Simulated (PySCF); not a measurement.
# C₇H₁₃FOSi: what the fields show

The calculation's input:

```
{"job": {"kind": "nmr", "xc": "PBE0", "basis": "pcSseg-1"}, "charge": 0, "multiplicity": 1}
C      2.357780    -0.722083    -1.053653
C      1.641952     0.477942    -0.485567
C      1.788689     0.858006     0.951050
C      0.459775     0.349540     0.452806
C      0.003672    -1.026566     0.910051
O     -0.990973    -1.593289     0.081451
C     -2.262721    -1.013580     0.205890
C     -2.344151     0.367339    -0.451350
F     -3.611282     0.889934    -0.220647
Si    -0.997277     1.532273     0.264962
H      3.275565    -0.403968    -1.545520
H      1.732001    -1.227893    -1.786750
H      2.622413    -1.435042    -0.277561
H      1.582522     1.298836    -1.192307
H      2.364184     0.202415     1.588940
H      1.875257     1.901724     1.214281
H      0.823228    -1.747300     0.892834
H     -0.374279    -0.957578     1.943572
H     -2.956154    -1.708744    -0.276945
H     -2.546389    -0.920246     1.265713
H     -2.266163     0.255301    -1.538268
H     -0.718013     2.631539    -0.658900
H     -1.464386     2.018425     1.567458
```

Launched as:

```sh
OMP_NUM_THREADS=1 python probes_run.py task.json out
```

Geometry: GFN2-xTB.

These are results of PBE0/pcSseg-1, SCF density, gas phase, non-relativistic in PySCF 2.14.0, not measurements.

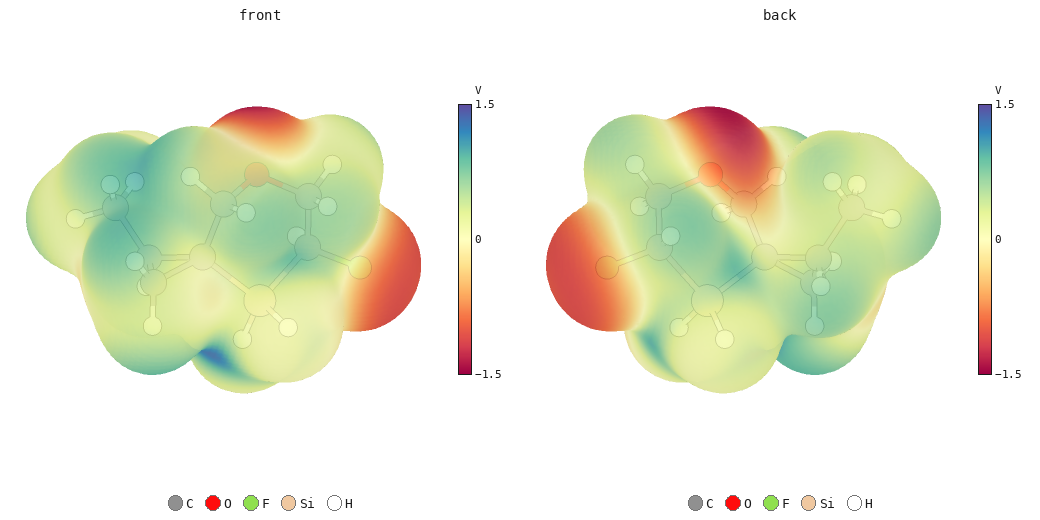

Figure 1. The electrostatic potential painted on the density surface at 0.002 e/bohr³, seen from the front and from behind; red is negative and blue positive.

Q: Where is the surface potential most negative and most positive?

A: The most negative region (about −1.4 V, or −32 kcal/mol for a unit charge) lies over O6, the most positive (about +1.2 V, or +28 kcal/mol for a unit charge) over Si10. O6 is a likely acceptor of a hydrogen bond.

Q: How polar is the molecule by this calculation?

A: Its dipole moment is 2.18 D.

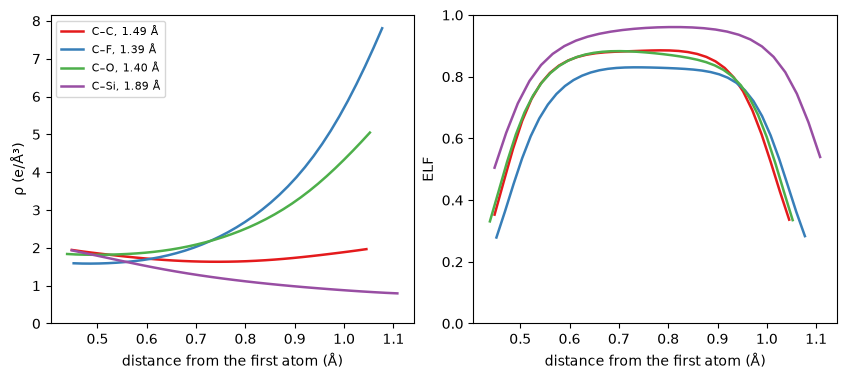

Figure 2. Electron density and electron localisation function along straight lines between neighbouring atoms. The curves leave out the atomic cores.

Q: What can be read from the curves?

A: C–C (1.49 Å): the density is about 1.6 e/Å³ at the midpoint; the ELF peaks at about 0.90 between the atoms (a shared electron pair).
C–F (1.39 Å): the density is about 2 e/Å³ at the midpoint, with its minimum of 1.6 e/Å³ about 0.5 Å from C; the ELF peaks at about 0.85 between the atoms (a polar covalent bond).
C–O (1.40 Å): the density is about 2.1 e/Å³ at the midpoint, with its minimum of 1.8 e/Å³ about 0.5 Å from C; the ELF peaks at about 0.90 between the atoms: a shared but strongly polarised pair.
C–Si (1.89 Å): ρ is about 0.94 e/Å³ halfway; the ELF peaks at about 0.95 between the atoms (localised, covalent bonding).

The PBE0/pcSseg-1 NMR shielding run behind this (23 atoms in its input) took 3.4 min on one thread of Intel Xeon at 2.5 GHz, with a peak memory of 1.1 GiB. The host was shared with other jobs, which can slow a run.
